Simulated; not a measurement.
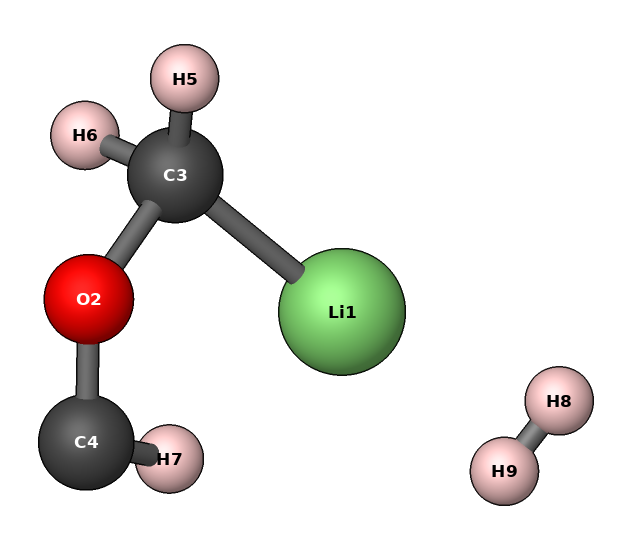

The questions are on Mulliken charges. Computed geometry: PBE-D4/def2-SVP optimisation. No frequency run is at hand to confirm it as a minimum. Properties computed with RKS PBE-D4/def2-SVP.

List the Mulliken charges.

```csv
atom,value (e)
Li1,0.46
O2,−0.15
C3,−0.29
C4,−0.08
H5,0.02
H6,0.04
H7,−0.09
H8,0.04
H9,0.06
```

Mulliken values depend strongly on the basis set and can even reverse the polarity of a bond.

The run behind this (9 atoms in its input) took 86 s on 2 threads of Arm Neoverse V1. The host was shared with other jobs. The program was a development build.
